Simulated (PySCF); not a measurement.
## C2H3Cl2F: single-point calculation

The run: single-point calculation of C2H3Cl2F. Method and program: RKS PBE-D4/def2-SVP, density fitting (PySCF 2.14.0).

The geometry is a transition state. The reaction was set up to form F1–H8 and to break F1–C2 and C5–H8 (atoms counted from 1 in the order of the input); sticks are drawn by distance alone. The geometry comes from this level: PBE0-D4/def2-TZVP.

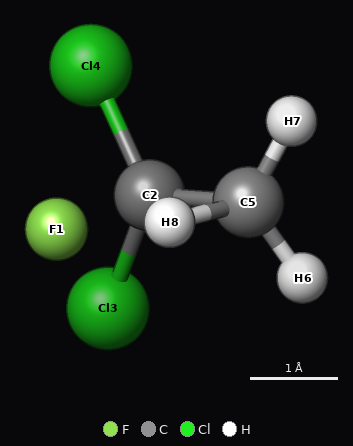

The structure as given in the input (ball-and-stick view, seen at a tilt; atoms are numbered from 1 in the order of the input). Bond lengths as drawn: C–C 1.41 Å, C–Cl 1.69 Å and C–H 1.08 to 1.28 Å.

## Input
```python
import json, numpy as np
from pyscf import gto, scf, dft, mp, cc
EV, BOHR = 27.211386245988, 0.529177210903
mol = gto.M(atom="""
F -0.660212 -1.004862 1.322836
C -0.181093 -0.363330 -0.511761
Cl 0.739391 -1.688292 -1.028147
Cl -1.739068 -0.252036 -1.166655
C 0.424732 0.743073 0.118588
H 1.507744 0.761655 0.105087
H -0.089567 1.690344 0.010686
H -0.001927 0.113647 1.149267
""", basis="def2-svp", charge=0, spin=0, max_memory=8670, verbose=0)
def mean_field(mol, dm=None):
    mf = dft.RKS(mol, xc="pbe").density_fit()
    mf.conv_tol = 1e-9; mf.grids.level = 4
    mf.kernel(dm0=dm)
    if not mf.converged: mf = mf.newton().run(mf.mo_coeff, mf.mo_occ)
    assert mf.converged
    return mf
def d4(mol):
    from pyscf.dispersion.dftd4 import DFTD4Dispersion
    real = gto.M(atom=[(mol.atom_pure_symbol(i), mol.atom_coord(i)) for i in range(8)], unit='B', charge=mol.charge, spin=None, basis='def2-svp', verbose=0)
    r = DFTD4Dispersion(real, xc="pbe", atm=True).get_dispersion(grad=True); return r["energy"], r["gradient"]
def energy_and_gradient(mol, dm=None):
    mf = mean_field(mol, dm); e, g = d4(mol)
    return mf, (mf.e_tot + e) * EV, (mf.nuc_grad_method().kernel()[:8] + g) * EV / BOHR
out = {}
mf = mean_field(mol); e = d4(mol)[0]
out.update(energy=(mf.e_tot + e) * EV, converged=True, dispersion=e * EV)
out['s2'] = mf.spin_square()[0]; out['nelec'] = mol.nelec
print(f"Total energy {out['energy']:.6f} eV, <S^2> {out['s2']:.4f}")
json.dump(out, open("out.json", "w"), default=float)
```

Launch command:
```bash
OMP_NUM_THREADS=4 python run.py
```

## What the program printed
```
Total energy -29855.468591 eV, <S^2> 0.0000
```

## Key numbers

- outcome: converged
- total energy: −29855.4686 eV
- dispersion energy: −0.1979 eV
- hardware: 4 threads of Intel Xeon @ 2.50GHz, 180 GiB of memory available, shared host
- wall time: 14 s (CPU time 47 s)
- peak memory: 0.41 GiB
